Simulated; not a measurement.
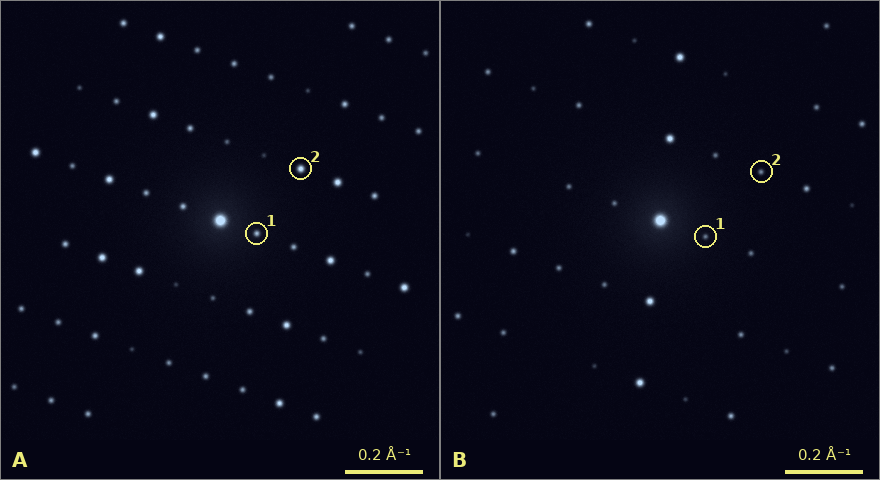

Kinematic electron diffraction patterns (300 kV, B = 0.5 Å², same scale) along [1-10] of the run's own cell, for the start and the end of one relaxation of SnS4Br2 with the program, DFT, PAW plane waves, pbe. k mesh 4×4×4. The start is a generated model structure, and the relaxation ends in the nearest stationary point of its symmetry, not necessarily the ground state. Spot 1 is 0 0 -1 and spot 2 is 1 1 -2 in both.

Start structure:

```yaml
crystal:
  lattice:
    - [6.76071, 0.00000, 0.00000]
    - [0.00000, 6.79226, 0.00000]
    - [-2.59307, 0.00000, 7.89152]
  atoms:
    - { symbol: Br, position: [0.76810, 0.25000, 0.56810] }
    - { symbol: Br, position: [0.23190, 0.75000, 0.43190] }
    - { symbol: Br, position: [0.71820, 0.25000, 0.05160] }
    - { symbol: Br, position: [0.28180, 0.75000, 0.94840] }
    - { symbol: Sn, position: [0.27380, 0.75000, 0.20080] }
    - { symbol: Sn, position: [0.72620, 0.25000, 0.79920] }
    - { symbol: S, position: [0.09960, 0.25000, 0.92450] }
    - { symbol: S, position: [0.90040, 0.75000, 0.07550] }
    - { symbol: S, position: [0.49490, 0.99610, 0.26100] }
    - { symbol: S, position: [0.50510, 0.49610, 0.73900] }
    - { symbol: S, position: [0.50510, 0.00390, 0.73900] }
    - { symbol: S, position: [0.49490, 0.50390, 0.26100] }
    - { symbol: S, position: [0.07890, 0.25000, 0.37340] }
    - { symbol: S, position: [0.92110, 0.75000, 0.62660] }
```

Q: Which pattern belongs to the start structure, and which to the relaxed one?

A: B is the start: its cell gives d(1) = 7.892 Å, d(2) = 3.420 Å and an angle of 45.5°. A is the relaxed structure, with d(1) = 9.740 Å (+23.4 %), d(2) = 3.999 Å (+16.9 %) and 52.4°.

Q: Name reflections whose intensity changes strongly on relaxation.

A: 0 0 3, 1 1 1 come into sight; 1 1 0 goes from 98 to 3.1 % of the strongest spot; 1 1 -4 goes from 0.32 to 27 % of the strongest spot; 1 1 -2 goes from 8.8 to 85 % of the strongest spot.

Q: Summarise the relaxation behind the change.

A: The volume changed by +38.3 % to 35.79 Å³ an atom; with the mean shift removed, the atoms moved by up to 2.31 Å relative to the cell; the space group stayed P2_1/m (No. 11); the free energy fell by 1700 meV an atom. Relaxed cell: a = 7.711 Å, b = 6.672 Å, c = 10.518 Å, α = 90.00°, β = 112.18°, γ = 90.00°.

Cost: the run behind this (14 atoms in its input) took 27 min (wall time) on 2 threads of Arm Neoverse V1, with a peak memory of 1.2 GiB. Launch command: `dft run input.yaml --threads 2 --pin off --max-ram 2560MiB --backend cpu --events-out ev --progress --plain --runs-dir out`. The host was shared, and the program was a development build.
